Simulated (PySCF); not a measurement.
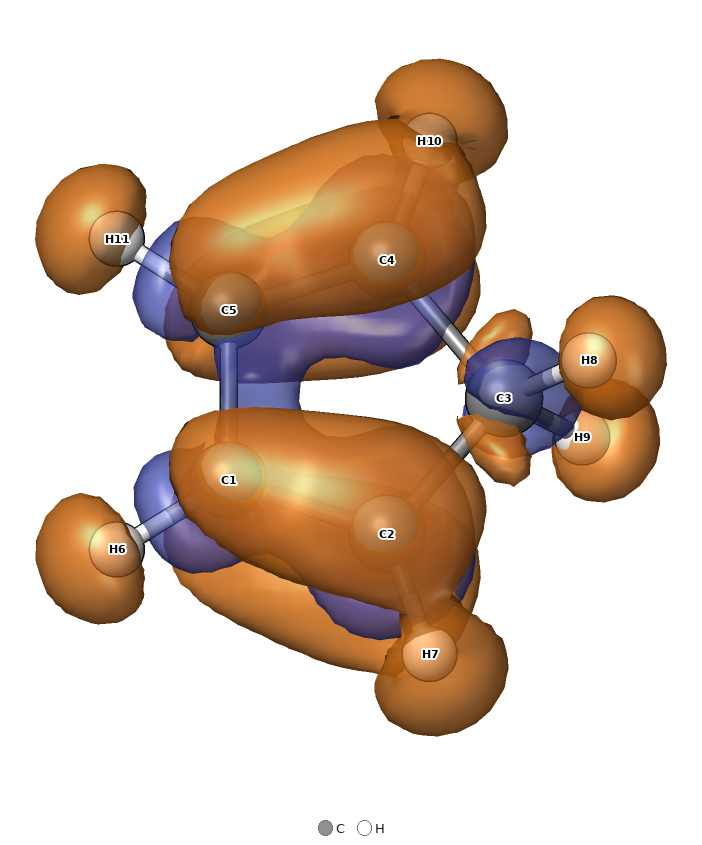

Figure 1: C5H6, SMILES `C1=CCC=C1`. Fukui function f⁻ = ρ(N) − ρ(N−1) at fixed geometry, surfaces at ±0.02 e/Å³ (orange positive, blue negative).

PySCF calculation, TPSS/def2-SVPD, gas phase; geometry: GFN2-xTB. No frequency check shows the geometry to be a minimum.

Which atoms respond most to the removal of an electron?

Answer. f⁻ (Hirshfeld-condensed) is largest on C2 and C4 (0.17 each) and C1 and C5 (0.12 each); the vertical ionisation energy is 8.36 eV (the stability of the cation's solution wasn't checked). Condensed values hint at sites of electrophilic attack but needn't mark the atom that reacts. Orbital relaxation makes it negative in places (0.20 e in all).

```json
{"atom": "C1", "f⁻": "+0.12", "charge": "−0.05"}
{"atom": "C2", "f⁻": "+0.17", "charge": "−0.04"}
{"atom": "C3", "f⁻": "+0.04", "charge": "−0.05"}
{"atom": "C4", "f⁻": "+0.17", "charge": "−0.04"}
{"atom": "C5", "f⁻": "+0.12", "charge": "−0.05"}
{"atom": "H6", "f⁻": "+0.06", "charge": "+0.04"}
{"atom": "H7", "f⁻": "+0.07", "charge": "+0.04"}
{"atom": "H8", "f⁻": "+0.05", "charge": "+0.05"}
{"atom": "H9", "f⁻": "+0.05", "charge": "+0.05"}
{"atom": "H10", "f⁻": "+0.07", "charge": "+0.04"}
{"atom": "H11", "f⁻": "+0.06", "charge": "+0.04"}
```

The PySCF run took 5.3 min on 1 thread of Arm Neoverse N1 (shared host), peak memory 0.73 GiB.
